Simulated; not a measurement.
```sh
dft run in.yaml --threads 2 --pin off --events-out ev --progress --plain --max-ram 4352MiB
```

```yaml
crystal:
  periodic: [false, false, false]
  atoms:
    - {symbol: F, position_ang: [0.365736, -2.400376, -0.495187]}
    - {symbol: Si, position_ang: [-0.391634, -1.445054, 0.673397]}
    - {symbol: Si, position_ang: [0.426996, 0.733023, 0.085119]}
    - {symbol: H, position_ang: [-1.692876, -1.123781, -0.101238]}
    - {symbol: H, position_ang: [0.423947, 1.251639, -1.338135]}
    - {symbol: H, position_ang: [-0.382257, 1.769060, 0.829159]}
    - {symbol: H, position_ang: [1.839057, 1.044608, 0.522632]}
basis:
  gaussian: {orbitals: "def2-TZVPPD.json"}
total_charge: -1
hamiltonian: {xc: pbe, dispersion: d4}
```

Work out the structure from the coordinates.

Formula FH₄Si₂⁻. The point group is C1. Coordination: 1 Si trigonal pyramidal; 1 Si tetrahedral.

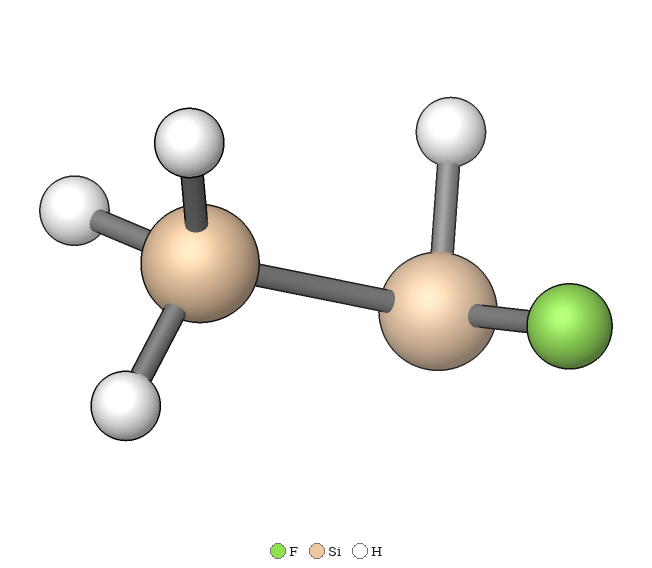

Time and hardware: the PBE-D4/def2-TZVPPD run behind this (7 atoms in its input) took 2.7 s on 2 threads of Arm Neoverse V1. The host was shared, and the program was a development build.
